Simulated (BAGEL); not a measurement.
# HF/3-21G (density fitting with qzvpp-jkfit) run of B2PH5Cl− (SMILES B[BH-](P)Cl)

What is the vertical ionisation energy of B2PH5Cl− at HF/3-21G (density fitting with qzvpp-jkfit)? 

The calculation is run with BAGEL 1.2.2.

4 further runs of the same task are left out: 2 that didn't finish, 2 set aside as unsound or not needed.

**1. The system as given**

B2PH5Cl− has 9 atoms, charge -1, and is taken as a singlet. SMILES: `B[BH-](P)Cl`. Geometry: relaxed at GFN2-xTB. This is one conformer, not always the lowest.

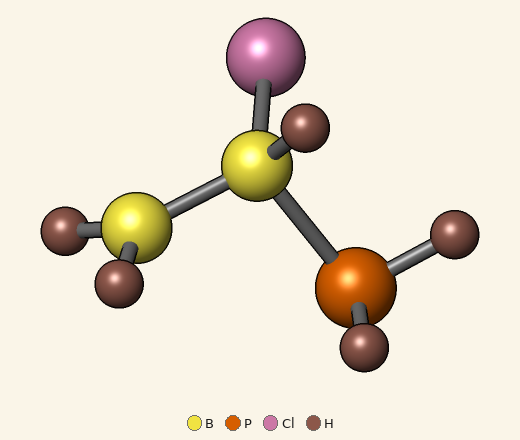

The structure, seen from a chosen angle (boron yellow, phosphorus orange, chlorine pink, hydrogen brown).

**2. A single-point energy at HF/3-21G (density fitting with qzvpp-jkfit)**

The input, job.json:

```json
{ "bagel": [

{
  "title": "molecule",
  "basis": "3-21g",
  "df_basis": "qzvpp-jkfit",
  "angstrom": true,
  "geometry": [
    { "atom": "B", "xyz": [      -0.276840,       1.421670,      -0.392160 ] },
    { "atom": "B", "xyz": [      -0.063890,      -0.207460,      -0.602040 ] },
    { "atom": "P", "xyz": [      -0.071740,      -0.925960,       1.310380 ] },
    { "atom": "Cl", "xyz": [      -1.507580,      -1.151180,      -1.393680 ] },
    { "atom": "H", "xyz": [      -1.316900,       1.989410,      -0.385210 ] },
    { "atom": "H", "xyz": [       0.642770,       2.113670,      -0.096870 ] },
    { "atom": "H", "xyz": [       0.935010,      -0.643960,      -1.110750 ] },
    { "atom": "H", "xyz": [       0.481520,      -2.161550,       0.996520 ] },
    { "atom": "H", "xyz": [       1.177640,      -0.434640,       1.673820 ] }
  ]
},

{ "title": "hf", "charge": -1 },

{ "title": "print", "file": "orbitals.molden", "orbitals": true }

]}
```

The run is started by

```
$ BAGEL_NUM_THREADS=1 BAGEL job.json > job.out
```

The program printed:

```text
* using 1 threads per process

  ===============================================================
  ===============================================================

  *** Geometry ***

  { "atom" : "B", "xyz" : [     -0.523152,      2.686567,     -0.741075 ] },
  { "atom" : "B", "xyz" : [     -0.120735,     -0.392043,     -1.137691 ] },
  { "atom" : "P", "xyz" : [     -0.135569,     -1.749811,      2.476259 ] },
  { "atom" : "Cl", "xyz" : [     -2.848913,     -2.175415,     -2.633674 ] },
  { "atom" : "H", "xyz" : [     -2.488580,      3.759440,     -0.727941 ] },
  { "atom" : "H", "xyz" : [      1.214659,      3.994257,     -0.183058 ] },
  { "atom" : "H", "xyz" : [      1.766913,     -1.216908,     -2.099013 ] },
  { "atom" : "H", "xyz" : [      0.909941,     -4.084738,      1.883150 ] },
  { "atom" : "H", "xyz" : [      2.225417,     -0.821351,      3.163061 ] },

  Number of auxiliary basis functions:      496

  Since a DF basis is specified, we compute 2- and 3-index integrals:
    o Being stored without compression. Storage requirement is 0.012 GB

  Number of basis functions:       54
  Number of electrons      :       47

    * METHOD: MOLECULE                             0.18

  *** RHF ***

  === Nuclear Repulsion ===
   171.1426234175

      * DIIS with orbital gradients will be used.

  === RHF iteration (3-21g) ===
      0       -848.24141820          0.01169132           0.05
      1       -848.30252388          0.00292787           0.05
      2       -848.30764441          0.00092540           0.05
      3       -848.30824782          0.00017322           0.05
      4       -848.30827913          0.00005814           0.05
      5       -848.30828263          0.00001992           0.05
      6       -848.30828306          0.00000838           0.05
      7       -848.30828313          0.00000322           0.05
      8       -848.30828314          0.00000111           0.05
      9       -848.30828314          0.00000032           0.05
     10       -848.30828314          0.00000010           0.05
     11       -848.30828314          0.00000004           0.05
     12       -848.30828314          0.00000001           0.05
     13       -848.30828314          0.00000001           0.05
    * SCF iteration converged.

    * Permanent dipole moment:
           (   -0.409044,    -0.016125,    -0.219257) a.u.

    * METHOD: HF                                   0.76

    * METHOD: PRINT                                0.01

  ===============================================================
```

Wall time 1.1 s (1 thread of Arm Neoverse V2, shared host).

**3. Doublet neutral B2PH5Cl, same level**

The input, calc.json:

```json
{ "bagel" : [

{
  "title" : "molecule",
  "basis" : "3-21g",
  "df_basis" : "qzvpp-jkfit",
  "angstrom" : true,
  "geometry" : [
    { "atom" : "B", "xyz" : [      -0.276840,       1.421670,      -0.392160 ] },
    { "atom" : "B", "xyz" : [      -0.063890,      -0.207460,      -0.602040 ] },
    { "atom" : "P", "xyz" : [      -0.071740,      -0.925960,       1.310380 ] },
    { "atom" : "Cl", "xyz" : [      -1.507580,      -1.151180,      -1.393680 ] },
    { "atom" : "H", "xyz" : [      -1.316900,       1.989410,      -0.385210 ] },
    { "atom" : "H", "xyz" : [       0.642770,       2.113670,      -0.096870 ] },
    { "atom" : "H", "xyz" : [       0.935010,      -0.643960,      -1.110750 ] },
    { "atom" : "H", "xyz" : [       0.481520,      -2.161550,       0.996520 ] },
    { "atom" : "H", "xyz" : [       1.177640,      -0.434640,       1.673820 ] }
  ]
},

{
  "title" : "uhf",
  "nopen" : 1
},

{
  "title" : "print",
  "file" : "orbitals.molden",
  "orbitals" : true
}

]}
```

The run is started by

```
$ BAGEL_NUM_THREADS=1 BAGEL calc.json > calc.out
```

The program printed:

```text
* using 1 threads per process

  ===============================================================
  ===============================================================

  *** Geometry ***

  { "atom" : "B", "xyz" : [     -0.523152,      2.686567,     -0.741075 ] },
  { "atom" : "B", "xyz" : [     -0.120735,     -0.392043,     -1.137691 ] },
  { "atom" : "P", "xyz" : [     -0.135569,     -1.749811,      2.476259 ] },
  { "atom" : "Cl", "xyz" : [     -2.848913,     -2.175415,     -2.633674 ] },
  { "atom" : "H", "xyz" : [     -2.488580,      3.759440,     -0.727941 ] },
  { "atom" : "H", "xyz" : [      1.214659,      3.994257,     -0.183058 ] },
  { "atom" : "H", "xyz" : [      1.766913,     -1.216908,     -2.099013 ] },
  { "atom" : "H", "xyz" : [      0.909941,     -4.084738,      1.883150 ] },
  { "atom" : "H", "xyz" : [      2.225417,     -0.821351,      3.163061 ] },

  Number of auxiliary basis functions:      496

  Since a DF basis is specified, we compute 2- and 3-index integrals:
    o Being stored without compression. Storage requirement is 0.012 GB

  Number of basis functions:       54
  Number of electrons      :       47

    * METHOD: MOLECULE                             0.18

  *** Open-shell HF ***

  === Nuclear Repulsion ===
   171.1426234175

      * DIIS with orbital gradients will be used.

  === UHF iteration (3-21g) ===
      0       -848.11167468          0.02281829           0.09
      1       -848.17796046          0.00750906           0.09
      2       -848.18657588          0.00293830           0.09
      3       -848.18838319          0.00125699           0.09
      4       -848.18916341          0.00056108           0.09
      5       -848.18946404          0.00034244           0.09
      6       -848.18960378          0.00024504           0.09
      7       -848.18969108          0.00020571           0.09
      8       -848.18981847          0.00010605           0.09
      9       -848.18984448          0.00004147           0.09
     10       -848.18984637          0.00002167           0.09
     11       -848.18984697          0.00001002           0.09
     12       -848.18984708          0.00000427           0.09
     13       -848.18984711          0.00000229           0.09
     14       -848.18984711          0.00000138           0.09
     15       -848.18984712          0.00000066           0.09
     16       -848.18984712          0.00000033           0.09
     17       -848.18984712          0.00000018           0.09
     18       -848.18984712          0.00000008           0.09
     19       -848.18984712          0.00000004           0.09
     20       -848.18984712          0.00000001           0.09
     21       -848.18984712          0.00000001           0.09
    * SCF iteration converged.

    * S^2 (UHF) is 0.7649

    * Permanent dipole moment:
           (   -1.110592,     0.160792,    -1.779744) a.u.

    * METHOD: UHF                                  2.16

    * METHOD: PRINT                                0.01

  ===============================================================
```

It took 2.5 s on 1 thread of Arm Neoverse V2, shared host.

**4. What came out**

At HF/3-21G (density fitting with qzvpp-jkfit):

| quantity | value |
| --- | --- |
| singlet B2PH5Cl−: total energy | -848.30828 Eh |
| singlet B2PH5Cl−: HOMO energy | -4.22 eV |
| singlet B2PH5Cl−: LUMO energy | 6.88 eV |
| singlet B2PH5Cl−: HOMO–LUMO gap (to an unbound level, set by the basis) | 11.10 eV |
| doublet neutral B2PH5Cl: total energy | -848.18985 Eh |
| doublet neutral B2PH5Cl: dipole moment | 5.35 D |
| doublet neutral B2PH5Cl: ⟨S²⟩ | 0.765 |
| vertical detachment energy (to the doublet neutral) | 3.223 eV |

In words: Removing an electron at fixed nuclei costs 3.22 eV (311 kJ/mol). The negative HOMO energy of the first species, 4.22 eV, lies 1.00 eV above that difference.
